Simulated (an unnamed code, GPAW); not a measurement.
# A Pd chain with a Ti atom bridging one bond: relaxation, then transmission at several levels, part 4 of 4

Wanted: T(E) of a Pd chain with a Ti atom bridging one bond at a relaxed geometry in two programs, beside the unrelaxed structure.

GPAW 26.7.0 and the unnamed code; unnamed-code plane waves; relaxation of the junction with the lead ends held (the session's first sound run).

So far, transmission at the Fermi level (one spin): step 3 (plane-wave reference (PBE)) 1.000; step 5 (GPAW, szp: basis = "szp(dzp)", PBE, GPAW) 0.945; step 6 (minimal basis, PBE, GPAW) 0.944; step 7 (revPBE in the dzp basis: xc = "revPBE") 0.991; step 8 (without the relaxation: geometry = "as built", PBE, GPAW) 1.26.

### Step 10. Comparison (continued)

Transmission, zone mean, sum over the listed spins against energy, zero at the Fermi level:

| energy (eV) | pw-pbe | dzp | szp | sz | dzp-revPBE | asbuilt |
| --- | --- | --- | --- | --- | --- | --- |
| -2.0000 | 0.164 | 0.157 | 0.0457 | 0.138 | 0.156 | 2.26 |
| -1.9000 | 0.981 | 0.987 | 0.199 | 0.637 | 0.996 | 2.12 |
| -1.7500 | 0.291 | 0.286 | 0.999 | 0.752 | 0.316 | 1.95 |
| -1.5000 | 0.337 | 0.294 | 0.628 | 0.544 | 0.314 | 1.18 |
| -1.2500 | 0.714 | 0.601 | 0.735 | 0.670 | 0.605 | 0.869 |
| -1.0000 | 0.965 | 0.663 | 0.540 | 0.536 | 0.636 | 0.772 |
| -0.8000 | 1.33 | 1.12 | 0.785 | 0.783 | 1.14 | 0.798 |
| -0.7500 | 1.25 | 1.28 | 0.877 | 0.927 | 1.21 | 0.815 |
| -0.6000 | 0.825 | 1.03 | 1.35 | 0.964 | 1.02 | 0.912 |
| -0.5750 | 1.45 | 0.989 | 0.826 | 1.33 | 0.975 | 0.960 |
| -0.5000 | 0.754 | 1.06 | 0.530 | 0.576 | 1.40 | 1.27 |
| -0.3250 | 1.01 | 0.997 | 0.716 | 0.866 | 1.00 | 1.44 |
| -0.3000 | 1.01 | 1.01 | 0.847 | 0.997 | 1.01 | 1.44 |
| -0.2500 | 0.990 | 0.999 | 0.974 | 1.01 | 0.995 | 1.44 |
| 0.0000 | 1.000 | 0.994 | 0.945 | 0.944 | 0.991 | 1.26 |
| 0.2500 | 0.999 | 0.996 | 0.964 | 0.956 | 0.994 | 0.956 |
| 0.5000 | 0.869 | 0.829 | 0.719 | 0.781 | 0.821 | 0.395 |
| 0.7500 | 0.711 | 0.677 | 0.945 | 0.967 | 0.664 | 1.1e-4 |
| 1.0000 | 0.960 | 0.964 | 0.948 | 0.943 | 0.969 | 0.315 |
| 1.2500 | 0.916 | 0.941 | 0.947 | 0.941 | 0.945 | 0.653 |
| 1.5000 | 0.994 | 0.978 | 0.971 | 0.962 | 0.995 | 0.855 |
| 1.7500 | 0.938 | 0.939 | 0.998 | 0.986 | 0.938 | 0.911 |
| 2.0000 | 0.965 | 0.964 | 0.962 | 0.943 | 0.966 | 0.941 |

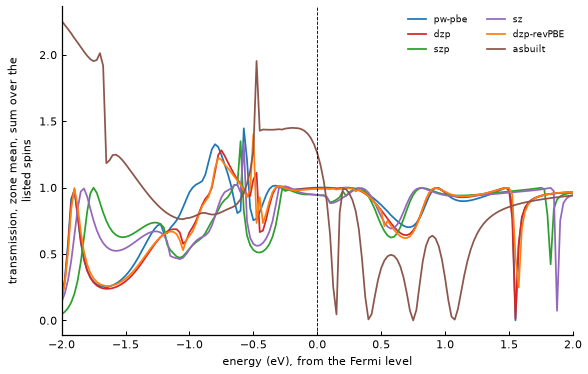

Transmission, zone mean, sum over the listed spins against energy.

### Step 11. A varied run

One more run, with changed settings.

This step: GPAW LCAO, PAW setups; Landauer transmission from Green's functions with principal layers (ASE), zero bias (GPAW 26.7.0).

File run.py:

```python
import json
import numpy as np
from ase import Atoms
from ase.transport.calculators import TransportCalculator
from gpaw import GPAW, FermiDirac
from gpaw.lcao.tools import get_lcao_hamiltonian
from scipy.linalg import eigh

# The junction with lead layers at both ends, along the third cell vector
device = Atoms(
    ['Pd', 'Pd', 'Pd', 'Pd', 'Pd', 'Pd', 'Pd', 'Pd', 'Ti', 'Pd', 'Pd', 'Pd', 'Pd', 'Pd', 'Pd', 'Pd', 'Pd'],
    positions=[
        [4.50000, 4.50000, 1.25000],
        [4.50000, 4.50000, 3.75000],
        [4.50000, 4.50000, 6.25000],
        [4.50000, 4.50000, 8.75000],
        [4.50000, 4.50000, 11.25000],
        [4.50000, 4.50000, 13.75000],
        [5.37312, 4.96418, 16.11129],
        [4.32175, 4.32859, 18.36362],
        [5.40229, 5.03558, 20.10032],
        [4.32481, 4.32950, 21.83891],
        [5.37068, 4.97624, 24.09030],
        [4.50000, 4.50000, 26.45000],
        [4.50000, 4.50000, 28.95000],
        [4.50000, 4.50000, 31.45000],
        [4.50000, 4.50000, 33.95000],
        [4.50000, 4.50000, 36.45000],
        [4.50000, 4.50000, 38.95000]],
    cell=[[9.0, 0.0, 0.0], [0.0, 9.0, 0.0], [0.0, 0.0, 40.2]],
    pbc=True)

# One principal layer of the lead: the first 5 atoms of the device
lead = Atoms(
    ['Pd', 'Pd', 'Pd', 'Pd', 'Pd'],
    positions=[
        [4.50000, 4.50000, 1.25000],
        [4.50000, 4.50000, 3.75000],
        [4.50000, 4.50000, 6.25000],
        [4.50000, 4.50000, 8.75000],
        [4.50000, 4.50000, 11.25000]],
    cell=[[9.0, 0.0, 0.0], [0.0, 9.0, 0.0], [0.0, 0.0, 12.5]],
    pbc=True)

settings = dict(mode='lcao', basis='dzp', xc='PBE', h=0.2,
                occupations=FermiDirac(0.1), maxiter=60,
                mixer=dict(beta=0.1, nmaxold=8, weight=100.0),
                convergence=dict(density=0.0001))
energies = np.arange(-2, 2 + 1e-9, 0.025)
eta = 0.5
n1, n2 = 1, 1
# k and -k transmit alike, so half of the mesh across the current serves
mesh = [(i, j) for i in range(n1) for j in range(n2) if (i, j) <= (-i % n1, -j % n2)]
weights = np.array([1 if (i, j) == (-i % n1, -j % n2) else 2 for i, j in mesh]) / (n1 * n2)

# [... helper functions left out ...]
fermi_lead = ground_state(lead, (1, 1, 9), 'lead.txt')
fermi_device = ground_state(device, (1, 1, 2), 'device.txt')
# [... loop over the mesh left out, but for ...]
        # Shift the lead onto the potential of the device's first layer
        shift = ((H[:, 0, 0] - H0[:, 0, 0]) / S0[0, 0]).real.mean()
# [...]
kT = 8.617333e-5 * 300
bias = [0.1, 0.2, 0.5, 1.0, 1.5, 2.0]
# [... integrals and printing left out ...]
```

Command:

```console
> OMP_NUM_THREADS=1 OPENBLAS_NUM_THREADS=1 python run.py
```

Log:

```text
basis functions: device 461, principal layer 135
Fermi level: lead -4.0202 eV, device -3.7327 eV; lead shifted by -0.0008 eV
largest coupling past the next layer 1.07e-04 eV, largest misfit of the first layer 0.050 eV
  E-E_F (eV)   T (one spin)  [channel counts left out]
    -2.000    4.6810e+01
    -1.975    4.6925e+01
    -1.950    4.7041e+01
    -1.925    4.7157e+01
    -1.900    4.7273e+01
    -1.875    4.7390e+01
    -1.850    4.7507e+01
    -1.825    4.7624e+01
    -1.800    4.7742e+01
    -1.775    4.7859e+01
    -1.750    4.7976e+01
    -1.725    4.8093e+01
    -1.700    4.8210e+01
    -1.675    4.8327e+01
    -1.650    4.8443e+01
    -1.625    4.8560e+01
[...]
1.825    6.5533e+01
     1.850    6.5684e+01
     1.875    6.5835e+01
     1.900    6.5985e+01
     1.925    6.6135e+01
     1.950    6.6285e+01
     1.975    6.6434e+01
     2.000    6.6581e+01
conductance at 300 K: 54.571 G0 a cell; thermopower -0.7392 uV/K
current from the zero-bias T(E) at 0.1 V: 422.83 uA
current from the zero-bias T(E) at 0.2 V: 845.7 uA
current from the zero-bias T(E) at 0.5 V: 2115.2 uA
current from the zero-bias T(E) at 1.0 V: 4239.1 uA
current from the zero-bias T(E) at 1.5 V: 6381.4 uA
current from the zero-bias T(E) at 2.0 V: 8540.9 uA
```

The run finished. A setting was moved off its sound value on purpose, so it serves as a test and not as the result.

The fault put into the input: a broadening of tenths of an eV (eta = 0.5).

Side by side:

| quantity | this run | sound run | difference |
| --- | --- | --- | --- |
| conductance (G₀) | 54.571 | 0.99305 | 53.6 |
| transmission at the Fermi level (one spin) | 54.568 | 0.99374 | 53.6 |

One result that differs is the conductance, 54.6 G₀ against 0.993 G₀.

### Step 12. Results

| Quantity | Value |
| --- | --- |
| conductance | 0.993 G₀ |
| transmission at the Fermi level, mean of the spins | 0.994 |
| open channels of the lead there | 4 |

What this shows: In the dzp basis the junction conducts 0.993 G₀ at 300 K, with T = 0.994 a spin at the Fermi level; the sz basis reaches that conductance within 10 %. Relaxation moved atoms by up to 1.1 Å and took the conductance from 1.21 to 0.993 G₀, as a ratio a larger change than the step from dzp to the minimal basis. Plane waves (PBE) give T = 1.000 there. The scatterer reflects about 75 % of the incoming channels at the Fermi level. At the Fermi level one eigenchannel carries the current (0.99). Measured against the first run (pw-pbe), the nearest curve is that of dzp (r.m.s. 0.10) and the farthest that of asbuilt (0.65). Wall time: 296 s (pw-pbe), on a shared host; the plane-wave run used 4 threads. The leads kept an estimated spacing and the cell its length, so the junction may be under some tension or compression. The run had no spin polarisation, so a magnetic state, which chains and small molecules with open shells often have, wasn't tested. An evenly spaced straight chain is an idealisation: free chains tend to dimerise, zigzag or, where a band edge lies near the Fermi level, turn magnetic. The currents use the zero-bias T(E) throughout, which holds only while the bias is small against the distance to the nearest feature. The thermopower isn't quoted: it samples T(E) farther from the Fermi level than the conductance does, and the energy grid wasn't tested for it.

[Logs are printed without paths, hosts, clocks, repeated set-up lines and the standing remarks that a program may print on its own settings, such as how far it seeks lower states.]

[Hosts, paths, dates, database ids (printed as entryN), source tags and the programs' standing remarks are cut or masked in the printed files.]
